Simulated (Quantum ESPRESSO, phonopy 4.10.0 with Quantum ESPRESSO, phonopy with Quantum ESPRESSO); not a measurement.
**WS2, 1 layer: zone-centre modes from displaced atoms**

Is this structure of WS2, 1 layer stable at the zone centre?

Method: DFT PBEsol+D3(BJ), plane waves, GBRV ultrasoft pseudopotentials (first level), in Quantum ESPRESSO 7.5.

### Step 1. Set-up

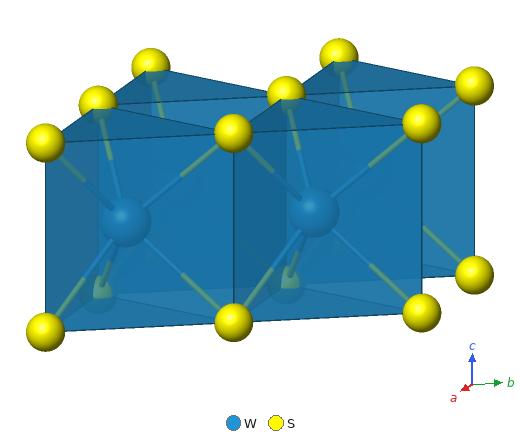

Start, viewed slightly off an axis; tungsten blue, sulfur yellow. 2×2×1 cells are drawn. Some periodic images of atoms are drawn too.

The cell holds 3 atoms: 1 W and 2 S. Its edges and angles: a = 3.155 Å, b = 3.155 Å, c = 18.140 Å, α = 90.0°, β = 90.0°, γ = 120.0°. Vacuum lies along c.

### Step 2. The level's own cell, Quantum ESPRESSO PBEsol+D3(BJ)

A level has its own equilibrium cell, which is sought here; levels that aren't relaxed below take the first one's cell. Plane waves with GBRV ultrasoft potentials: the basis doesn't move with the atoms and converges with the cutoff.

relax.py reads:

```python
import os
import numpy as np
from ase.io import read, write
from ase.calculators.espresso import Espresso, EspressoProfile
from ase.constraints import FixSymmetry
from ase.optimize import BFGS
from ase.filters import FrechetCellFilter

def calculator(label):
    return Espresso(profile=EspressoProfile(command='mpirun -n 8 pw.x -nk 8', pseudo_dir=os.path.abspath('pseudo')), directory=label,
                    pseudopotentials={'W': 'W.upf', 'S': 'S.upf'}, kpts=(9, 9, 1),
                    input_data=dict(ecutwfc=54.0, ecutrho=324.0, occupations='smearing', smearing='gaussian', degauss=0.002, conv_thr=1e-10,
                                    mixing_beta=0.7, electron_maxstep=200, tprnfor=True, tstress=True, vdw_corr='dft-d3', dftd3_version=4))

atoms = read('POSCAR')
atoms.set_constraint(FixSymmetry(atoms, symprec=1e-3))
atoms.calc = calculator('relax')
opt = BFGS(FrechetCellFilter(atoms, mask=[1, 1, 0, 0, 0, 1]), trajectory='relax.traj')
if not opt.run(fmax=0.002, steps=80):
    raise RuntimeError('relaxation not converged')
print('cell', atoms.cell.cellpar().round(4), 'volume per atom', round(atoms.get_volume() / len(atoms), 4))
```

POSCAR reads:

```
W  S 
 1.0000000000000000
     1.5774999999999999   -2.7323101489399035    0.0000000000000000
     1.5774999999999999    2.7323101489399035    0.0000000000000000
     0.0000000000000000    0.0000000000000000   18.1400000000000006
 W   S  
   1   2
Direct
  0.3333333333333333  0.6666666666666666  0.5000000000000000
  0.6666666666666666  0.3333333333333334  0.5865490628445424
  0.6666666666666666  0.3333333333333334  0.4134509371554576
```

The run is started by

```
> python relax.py
```

The log of the run:

```text
[clock times left out]
Step          Energy          fmax
BFGS:    0    -2820.712875        0.375166
BFGS:    1    -2820.716896        0.283506
BFGS:    2    -2820.721415        0.124961
BFGS:    3    -2820.721879        0.111762
BFGS:    4    -2820.722897        0.008095
BFGS:    5    -2820.722903        0.000751
cell [  3.1251   3.1251  18.14    90.      90.     120.    ] volume per atom 51.1409
```

Elapsed: 2.7 min, on 8 MPI ranks of Arm Neoverse N1, shared host.

Relaxation path:

| step | energy less that of the first step (eV) | largest force (eV/Å) | volume (Å³) |
| --- | --- | --- | --- |
| 1 | 0.0000 | 0.1591 | 156.37 |
| 2 | -0.0040 | 0.0714 | 155.82 |
| 3 | -0.0085 | 0.1250 | 154.30 |
| 4 | -0.0090 | 0.1118 | 154.09 |
| 5 | -0.0100 | 0.0081 | 153.40 |
| 6 | -0.0100 | 0.0007 | 153.42 |

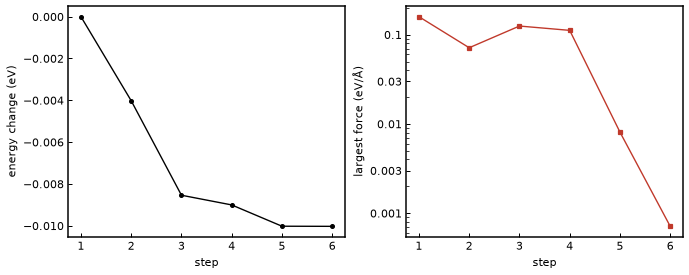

Energy and largest force along the relaxation.

| cell as run | before | after | change |
| --- | --- | --- | --- |
| a (Å) | 3.155 | 3.125 | -0.9 % |
| b (Å) | 3.155 | 3.125 | -0.9 % |

Final coordinates:

```
W S
1.0
     1.56254   -2.70640    0.00000
     1.56254    2.70640    0.00000
     0.00000    0.00000   18.14000
W S
1 2
Direct
  0.33333 0.66667 0.50000
  0.66667 0.33333 0.58672
  0.66667 0.33333 0.41328
```

Worked out from the results:

- area per atom: 2.819 Å²

The cutoff is raised for this step, since the stress converges more slowly than the forces and a low one would shrink the cell.

### Step 3. Forces on displaced atoms, Quantum ESPRESSO PBEsol+D3(BJ) (own cell)

At the zone centre all cells move alike, so single atoms of the unit cell are moved, by 0.02 Å along the few directions that symmetry leaves unlike.

forces.py reads:

```python
import os
import numpy as np
from ase.io import read, write
from ase.calculators.espresso import Espresso, EspressoProfile
from glob import glob

def calculator(label):
    return Espresso(profile=EspressoProfile(command='mpirun -n 8 pw.x -nk 8', pseudo_dir=os.path.abspath('pseudo')), directory=label,
                    pseudopotentials={'W': 'W.upf', 'S': 'S.upf'}, kpts=(9, 9, 1),
                    input_data=dict(ecutwfc=40.0, ecutrho=240.0, occupations='smearing', smearing='gaussian', degauss=0.002, conv_thr=1e-10,
                                    mixing_beta=0.7, electron_maxstep=200, tprnfor=True, tstress=False, vdw_corr='dft-d3', dftd3_version=4))

forces = []
for name in sorted(glob('POSCAR-*')):
    atoms = read(name, format='vasp')
    atoms.calc = calculator(name.replace('POSCAR', 'disp'))
    forces.append(atoms.get_forces())
    print(name, 'energy', round(atoms.get_potential_energy(), 6), 'eV  largest force', round(float(abs(forces[-1]).max()), 5), 'eV/A', flush=True)
np.save('forces.npy', np.array(forces))
```

POSCAR reads:

```
W  S 
 1.0000000000000000
     1.5625394991821051   -2.7063978014166343    0.0000000000000000
     1.5625394991821056    2.7063978014166348    0.0000000000000000
     0.0000000000000000    0.0000000000000000   18.1400000000000006
 W   S  
   1   2
Direct
  0.3333333333333333  0.6666666666666666  0.5000000000000000
  0.6666666666666666  0.3333333333333333  0.5867238000000000
  0.6666666666666666  0.3333333333333333  0.4132762000000000
```

displace.py reads:

```python
import phonopy
from phonopy.interface.calculator import read_crystal_structure, write_supercells_with_displacements

cell, info = read_crystal_structure('POSCAR', interface_mode='vasp')
ph = phonopy.Phonopy(cell, supercell_matrix=[1, 1, 1], primitive_matrix='P')
ph.generate_displacements(distance=0.02, is_diagonal=False)
write_supercells_with_displacements('vasp', ph.supercell, ph.supercells_with_displacements)
ph.save('phonopy_disp.yaml')
print(len(ph.supercells_with_displacements), 'displaced supercells of', len(ph.supercell), 'atoms')
```

The run is started by

```
> python displace.py
> python forces.py
```

The log of the run:

```text
POSCAR-001 energy -2820.64232 eV  largest force 0.39238 eV/A
POSCAR-002 energy -2820.639974 eV  largest force 0.68627 eV/A
POSCAR-003 energy -2820.644659 eV  largest force 0.19452 eV/A
POSCAR-004 energy -2820.643182 eV  largest force 0.3666 eV/A
POSCAR-005 energy -2820.642926 eV  largest force 0.39072 eV/A
```

The job ended after 84 s (8 MPI ranks).

The largest force components lie between 0.19 and 0.69 eV/Å. The forces are taken at 40 Ry, well under the cutoff of the relaxation, so they carry a larger basis error.

### Step 4. From forces to phonons, Quantum ESPRESSO PBEsol+D3(BJ) (own cell)

Forces over shifts give the constants, symmetry fills in the rest, and the drift of the forces is removed so that the acoustic modes vanish at Γ.

phonons.py reads:

```python
import numpy as np
import phonopy

ph = phonopy.load('phonopy_disp.yaml', produce_fc=False, is_nac=False)
f = np.load('forces.npy')
ph.forces = f - f.mean(axis=1, keepdims=True)
ph.produce_force_constants()
ph.symmetrize_force_constants()
ph.run_qpoints([[0, 0, 0]])
print('THz', np.round(ph.qpoints.frequencies[0], 3))
ph.set_irreps([0, 0, 0], degeneracy_tolerance=0.05)
ph.show_irreps()
```

The run is started by

```
> python phonons.py
```

The log of the run:

```text
THz [ 0.     0.     0.     8.94   8.94  10.776 10.776 12.566 13.28 ]

-------------------------------
  Irreducible representations
-------------------------------
q-point: [0. 0. 0.]
Point group: -6m2
Point group at q-point: -6m2

Original rotation matrices:

     1         2         3         4         5         6
 --------  --------  --------  --------  --------  --------
  1  0  0  -1  1  0   0 -1  0   1  0  0  -1  1  0   0 -1  0
  0  1  0  -1  0  0   1 -1  0   0  1  0  -1  0  0   1 -1  0
  0  0  1   0  0 -1   0  0  1   0  0 -1   0  0  1   0  0 -1

     7         8         9        10        11        12
 --------  --------  --------  --------  --------  --------
  0 -1  0   1  0  0  -1  1  0   0 -1  0   1  0  0  -1  1  0
 -1  0  0   1 -1  0   0  1  0  -1  0  0   1 -1  0   0  1  0
  0  0 -1   0  0  1   0  0 -1   0  0  1   0  0 -1   0  0  1

Transformation matrix:

 1.000  0.000  0.000
 0.000  1.000  0.000
 0.000  0.000  1.000

Rotation matrices after transformation matrix:

     E        S3        C3        sgh       C3        S3
 --------  --------  --------  --------  --------  --------
  1  0  0  -1  1  0   0 -1  0   1  0  0  -1  1  0   0 -1  0
  0  1  0  -1  0  0   1 -1  0   0  1  0  -1  0  0   1 -1  0
  0  0  1   0  0 -1   0  0  1   0  0 -1   0  0  1   0  0 -1

    C'2       sgv       C'2       sgv       C'2       sgv
 --------  --------  --------  --------  --------  --------
  0 -1  0   1  0  0  -1  1  0   0 -1  0   1  0  0  -1  1  0
 -1  0  0   1 -1  0   0  1  0  -1  0  0   1 -1  0   0  1  0
  0  0 -1   0  0  1   0  0 -1   0  0  1   0  0 -1   0  0  1

Character table:

  1 (  -0.000): Not found. Try adjusting tolerance value in IRREPS.
    ( 3,   0.0) ( 2, 180.0) ( 0,   0.0) ( 1,   0.0) ( 0,   0.0) ( 2, 180.0)
    ( 1, 180.0) ( 1,   0.0) ( 1, 180.0) ( 1,   0.0) ( 1, 180.0) ( 1,   0.0)

  4 (   8.940): E''
    ( 2,   0.0) ( 1,   0.0) ( 1, 180.0) ( 2, 180.0) ( 1, 180.0) ( 1,   0.0)
    ( 0,   0.0) ( 0,   0.0) ( 0,   0.0) ( 0,   0.0) ( 0,   0.0) ( 0,   0.0)

  6 (  10.776): E'
    ( 2,   0.0) ( 1, 180.0) ( 1, 180.0) ( 2,   0.0) ( 1, 180.0) ( 1, 180.0)
    ( 0,   0.0) ( 0,   0.0) ( 0,   0.0) ( 0,   0.0) ( 0,   0.0) ( 0,   0.0)

  8 (  12.566): A1'
    ( 1,   0.0) ( 1,   0.0) ( 1,   0.0) ( 1,   0.0) ( 1,   0.0) ( 1,   0.0)
    ( 1,   0.0) ( 1,   0.0) ( 1,   0.0) ( 1,   0.0) ( 1,   0.0) ( 1,   0.0)

  9 (  13.280): A2''
    ( 1,   0.0) ( 1, 180.0) ( 1,   0.0) ( 1, 180.0) ( 1,   0.0) ( 1, 180.0)
    ( 1, 180.0) ( 1,   0.0) ( 1, 180.0) ( 1,   0.0) ( 1, 180.0) ( 1,   0.0)
```

Numbers from this step:

| Property | Result |
| --- | --- |
| highest optical zone-centre mode (no LO-TO term) | 443.0 cm⁻¹ |
| lowest optical zone-centre mode | 298.2 cm⁻¹ |

No LO-TO term; unit eigenvectors of the mass-weighted matrix. Modes at Γ, with each element's share of the kinetic energy:

| mode | frequency (cm⁻¹) | W % | S % |
| --- | --- | --- | --- |
| 1 | 0.0 | 74 | 26 |
| 2 | 0.0 | 74 | 26 |
| 3 | 0.0 | 74 | 26 |
| 4 | 298.2 | 0 | 100 |
| 5 | 298.2 | 0 | 100 |
| 6 | 359.4 | 26 | 74 |
| 7 | 359.4 | 26 | 74 |
| 8 | 419.1 | 0 | 100 |
| 9 | 443.0 | 26 | 74 |

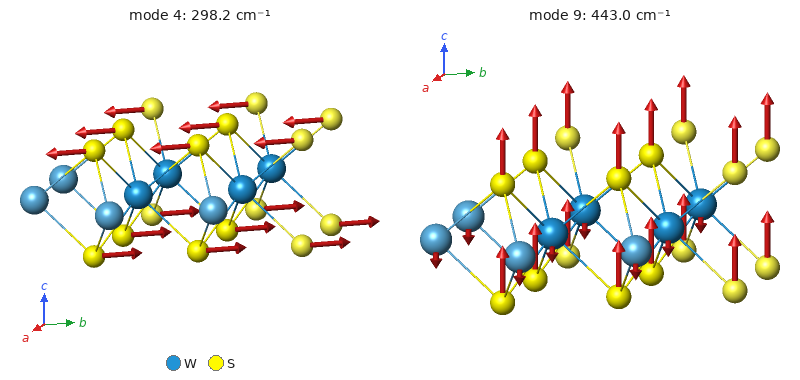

Displacement patterns of modes 4 and 9 at Γ; arrows are exaggerated. 2×2×1 cells are drawn. Some periodic images of atoms are drawn too.

The lowest optical mode at Γ lies at 298 cm⁻¹.

### Step 5. The level's own cell, Quantum ESPRESSO PBEsol+D2

A level has its own equilibrium cell, which is sought here; levels that aren't relaxed below take the first one's cell. Plane waves with GBRV ultrasoft potentials: the basis doesn't move with the atoms and converges with the cutoff.

The potential files stay those of the level before.

This step: DFT PBEsol+D2, plane waves, GBRV ultrasoft pseudopotentials (Quantum ESPRESSO 7.5).

relax.py, as its differences from that of step 2:

```diff
@@ -12,3 +12,3 @@
                     input_data=dict(ecutwfc=54.0, ecutrho=324.0, occupations='smearing', smearing='gaussian', degauss=0.002, conv_thr=1e-10,
-                                    mixing_beta=0.7, electron_maxstep=200, tprnfor=True, tstress=True, vdw_corr='dft-d3', dftd3_version=4))
+                                    mixing_beta=0.7, electron_maxstep=200, tprnfor=True, tstress=True, vdw_corr='grimme-d2'))
```

POSCAR is that of step 3.

The run is started by

```
> python relax.py
```

The log of the run:

```text
[clock times left out]
Step          Energy          fmax
BFGS:    0    -2820.837027        0.144482
BFGS:    1    -2820.837610        0.120701
BFGS:    2    -2820.839385        0.061424
BFGS:    3    -2820.839502        0.044794
BFGS:    4    -2820.839609        0.003275
BFGS:    5    -2820.839609        0.000475
cell [  3.1416   3.1416  18.14    90.      90.     120.    ] volume per atom 51.6841
```

It took 2.7 min on 8 MPI ranks.

Step by step:

| step | energy less that of the first step (eV) | largest force (eV/Å) | volume (Å³) |
| --- | --- | --- | --- |
| 1 | 0.0000 | 0.0246 | 153.42 |
| 2 | -0.0006 | 0.0337 | 153.63 |
| 3 | -0.0024 | 0.0614 | 154.89 |
| 4 | -0.0025 | 0.0448 | 154.99 |
| 5 | -0.0026 | 0.0029 | 155.07 |
| 6 | -0.0026 | 0.0001 | 155.05 |

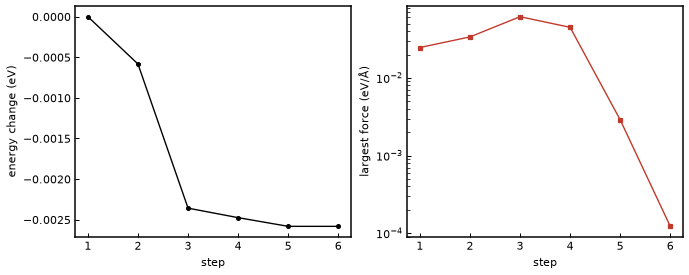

Energy and largest force along the relaxation.

| cell as run | before | after | change |
| --- | --- | --- | --- |
| a (Å) | 3.125 | 3.142 | +0.5 % |
| b (Å) | 3.125 | 3.142 | +0.5 % |

The relaxed structure:

```cif
data_structure
_symmetry_space_group_name_H-M 'P 1'
_symmetry_Int_Tables_number 1
_cell_length_a 3.1416
_cell_length_b 3.1416
_cell_length_c 18.1400
_cell_angle_alpha 90.000
_cell_angle_beta 90.000
_cell_angle_gamma 120.000
_cell_volume 155.05
loop_
_atom_site_label
_atom_site_type_symbol
_atom_site_fract_x
_atom_site_fract_y
_atom_site_fract_z
_atom_site_occupancy
W1 W 0.33333 0.66667 0.50000 1
S2 S 0.66667 0.33333 0.58632 1
S3 S 0.66667 0.33333 0.41368 1
```

Numbers from this step:

| Item | Value |
| --- | --- |
| area per atom | 2.849 Å² |

The cutoff is raised for this step, since the stress converges more slowly than the forces and a low one would shrink the cell.

### Step 6. Forces on displaced atoms, Quantum ESPRESSO PBEsol+D2 (own cell)

forces.py, as its differences from that of step 3:

```diff
@@ -10,3 +10,3 @@
                     input_data=dict(ecutwfc=40.0, ecutrho=240.0, occupations='smearing', smearing='gaussian', degauss=0.002, conv_thr=1e-10,
-                                    mixing_beta=0.7, electron_maxstep=200, tprnfor=True, tstress=False, vdw_corr='dft-d3', dftd3_version=4))
+                                    mixing_beta=0.7, electron_maxstep=200, tprnfor=True, tstress=False, vdw_corr='grimme-d2'))
```

POSCAR reads:

```
W  S 
 1.0000000000000000
     1.5708147087537665   -2.7207308848380323    0.0000000000000000
     1.5708147087537663    2.7207308848380323    0.0000000000000000
     0.0000000000000000    0.0000000000000000   18.1400000000000006
 W   S  
   1   2
Direct
  0.3333333333333333  0.6666666666666666  0.5000000000000000
  0.6666666666666667  0.3333333333333333  0.5863233000000000
  0.6666666666666667  0.3333333333333333  0.4136767000000000
```

displace.py is that of step 3.

The run is started by

```
> python displace.py
> python forces.py
```

The log of the run:

```text
POSCAR-001 energy -2820.758759 eV  largest force 0.38726 eV/A
POSCAR-002 energy -2820.756414 eV  largest force 0.68007 eV/A
POSCAR-003 energy -2820.761071 eV  largest force 0.19199 eV/A
POSCAR-004 energy -2820.759569 eV  largest force 0.36471 eV/A
POSCAR-005 energy -2820.759364 eV  largest force 0.38605 eV/A
```

Wall time 97 s (8 MPI ranks).

The largest force components lie between 0.19 and 0.68 eV/Å. The forces are taken at 40 Ry, well under the cutoff of the relaxation, so they carry a larger basis error.

### Step 7. From forces to phonons, Quantum ESPRESSO PBEsol+D2 (own cell)

phonons.py is that of step 4.

The run is started by

```
> python phonons.py
```

The log of the run:

```text
THz [-0.     0.     0.     8.872  8.872 10.706 10.706 12.515 13.219]

-------------------------------
  Irreducible representations
-------------------------------
q-point: [0. 0. 0.]
Point group: -6m2
Point group at q-point: -6m2

Original rotation matrices:

     1         2         3         4         5         6
 --------  --------  --------  --------  --------  --------
  1  0  0  -1  1  0   0 -1  0   1  0  0  -1  1  0   0 -1  0
  0  1  0  -1  0  0   1 -1  0   0  1  0  -1  0  0   1 -1  0
  0  0  1   0  0 -1   0  0  1   0  0 -1   0  0  1   0  0 -1

     7         8         9        10        11        12
 --------  --------  --------  --------  --------  --------
  0 -1  0   1  0  0  -1  1  0   0 -1  0   1  0  0  -1  1  0
 -1  0  0   1 -1  0   0  1  0  -1  0  0   1 -1  0   0  1  0
  0  0 -1   0  0  1   0  0 -1   0  0  1   0  0 -1   0  0  1

Transformation matrix:

 1.000  0.000  0.000
 0.000  1.000  0.000
 0.000  0.000  1.000

Rotation matrices after transformation matrix:

     E        S3        C3        sgh       C3        S3
 --------  --------  --------  --------  --------  --------
  1  0  0  -1  1  0   0 -1  0   1  0  0  -1  1  0   0 -1  0
  0  1  0  -1  0  0   1 -1  0   0  1  0  -1  0  0   1 -1  0
  0  0  1   0  0 -1   0  0  1   0  0 -1   0  0  1   0  0 -1

    C'2       sgv       C'2       sgv       C'2       sgv
 --------  --------  --------  --------  --------  --------
  0 -1  0   1  0  0  -1  1  0   0 -1  0   1  0  0  -1  1  0
 -1  0  0   1 -1  0   0  1  0  -1  0  0   1 -1  0   0  1  0
  0  0 -1   0  0  1   0  0 -1   0  0  1   0  0 -1   0  0  1

Character table:

  1 (  -0.000): Not found. Try adjusting tolerance value in IRREPS.
    ( 3,   0.0) ( 2, 180.0) ( 0,   0.0) ( 1,   0.0) ( 0,   0.0) ( 2, 180.0)
    ( 1, 180.0) ( 1,   0.0) ( 1, 180.0) ( 1,   0.0) ( 1, 180.0) ( 1,   0.0)

  4 (   8.872): E''
    ( 2,   0.0) ( 1,   0.0) ( 1, 180.0) ( 2, 180.0) ( 1, 180.0) ( 1,   0.0)
    ( 0,   0.0) ( 0,   0.0) ( 0,   0.0) ( 0,   0.0) ( 0,   0.0) ( 0,   0.0)

  6 (  10.706): E'
    ( 2,   0.0) ( 1, 180.0) ( 1, 180.0) ( 2,   0.0) ( 1, 180.0) ( 1, 180.0)
    ( 0,   0.0) ( 0,   0.0) ( 0,   0.0) ( 0,   0.0) ( 0,   0.0) ( 0,   0.0)

  8 (  12.515): A1'
    ( 1,   0.0) ( 1,   0.0) ( 1,   0.0) ( 1,   0.0) ( 1,   0.0) ( 1,   0.0)
    ( 1,   0.0) ( 1,   0.0) ( 1,   0.0) ( 1,   0.0) ( 1,   0.0) ( 1,   0.0)

  9 (  13.219): A2''
    ( 1,   0.0) ( 1, 180.0) ( 1,   0.0) ( 1, 180.0) ( 1,   0.0) ( 1, 180.0)
    ( 1, 180.0) ( 1,   0.0) ( 1, 180.0) ( 1,   0.0) ( 1, 180.0) ( 1,   0.0)
```

Numbers from this step:

```
highest optical zone-centre mode (no LO-TO term) : 440.9 cm⁻¹
lowest optical zone-centre mode                  : 295.9 cm⁻¹
```

No LO-TO term; unit eigenvectors of the mass-weighted matrix. The modes at Γ (shares of kinetic energy by element, %):

| mode | frequency (cm⁻¹) | W % | S % |
| --- | --- | --- | --- |
| 1 | 0.0 | 74 | 26 |
| 2 | 0.0 | 74 | 26 |
| 3 | 0.0 | 74 | 26 |
| 4 | 295.9 | 0 | 100 |
| 5 | 295.9 | 0 | 100 |
| 6 | 357.1 | 26 | 74 |
| 7 | 357.1 | 26 | 74 |
| 8 | 417.4 | 0 | 100 |
| 9 | 440.9 | 26 | 74 |

The highest optical mode goes from 443.0 cm⁻¹ in the first level to 440.9 cm⁻¹, in a cell 1.1 % larger, which alone would push it that way.

### Step 8. The two compared: Quantum ESPRESSO PBEsol+D3(BJ) GBRV ultrasoft 40 (own cell) and Quantum ESPRESSO PBEsol+D2 GBRV ultrasoft 40 (own cell)

Modes are matched by rank at each shared wavevector, so modes of unlike symmetry can be paired where their order differs.

Worked out from the results:

```yaml
root_mean_square_difference: 2.18 cm⁻¹
largest_difference: 2.34 cm⁻¹
```

Mode numbers are those of the first run; the acoustic modes at Γ are left out. Frequencies side by side, by row:

| q (reciprocal lattice) | mode | Quantum ESPRESSO PBEsol+D3(BJ) GBRV ultrasoft 40 (own cell) (cm⁻¹) | Quantum ESPRESSO PBEsol+D2 GBRV ultrasoft 40 (own cell) (cm⁻¹) |
| --- | --- | --- | --- |
| 0 0 0 | 4 | 298.2 | 295.9 |
| 0 0 0 | 5 | 298.2 | 295.9 |
| 0 0 0 | 6 | 359.4 | 357.1 |
| 0 0 0 | 7 | 359.4 | 357.1 |
| 0 0 0 | 8 | 419.1 | 417.4 |
| 0 0 0 | 9 | 443 | 440.9 |

The largest difference on the solved modes is 2.3 cm⁻¹, 0.53 % of the first level's highest frequency.

### Step 9. The ladder

Results and cost are set side by side.

Optical modes at the zone centre, no LO-TO term; the CPU times of displaced-cell rows hold their relaxation where they had one. Levels:

| level | volume (Å³/atom) | highest (cm⁻¹) | median (cm⁻¹) | lowest optical (cm⁻¹) | imaginary modes | CPU time (s) |
| --- | --- | --- | --- | --- | --- | --- |
| Quantum ESPRESSO PBEsol+D3(BJ) GBRV ultrasoft 40 (own cell) | 51.14 | 443 | 359.4 | 298.2 | 0 | 1924 |
| Quantum ESPRESSO PBEsol+D2 GBRV ultrasoft 40 (own cell) | 51.68 | 440.9 | 357.1 | 295.9 | 0 | 2040 |

The highest mode spans 440.9 to 443.0 cm⁻¹ over the rows.

### Step 10. What came out

| Quantity | Value |
| --- | --- |
| space group after relaxation | P-6m2 |
| highest and lowest optical mode, Quantum ESPRESSO PBEsol+D3(BJ) GBRV ultrasoft 40 (own cell) | 443 and 298 cm⁻¹ |
| highest and lowest optical mode, Quantum ESPRESSO PBEsol+D2 GBRV ultrasoft 40 (own cell) | 441 and 296 cm⁻¹ |
| highest optical zone-centre mode (no LO-TO term) (first level) | 443.0 cm⁻¹ |

**Reading.** With Quantum ESPRESSO PBEsol+D3(BJ) the optical modes of WS2 at the zone centre run from 298 to 443 cm⁻¹, so it is stable at Γ. Each in its own relaxed cell, Quantum ESPRESSO PBEsol+D2 GBRV ultrasoft 40 misses Quantum ESPRESSO PBEsol+D3(BJ) GBRV ultrasoft 40 by 0.49 % of its highest frequency (root mean square). Where modes are paired by rank, a crossing of modes can hide larger changes than these shares show. No row of the table has an imaginary mode at the zone centre; other wavevectors were not solved. These are harmonic frequencies at zero temperature: anharmonic shifts and linewidths and thermal expansion are left out. Spin-orbit coupling is left out, which can matter for the heavy elements here. The sheet is repeated along c with vacuum between and no cut of the Coulomb interaction. The cell holds a single layer. Volumes include the vacuum, so their changes are changes of area.

[Host names and launcher messages were left out of these logs when they were recorded.]

[Logs are printed without paths, hosts, clocks, repeated set-up lines and the standing remarks that a program may print on its own settings, such as how far it seeks lower states.]

[Hosts, paths, dates, database ids (printed as entryN), source tags and the programs' standing remarks are cut or masked in the printed files.]
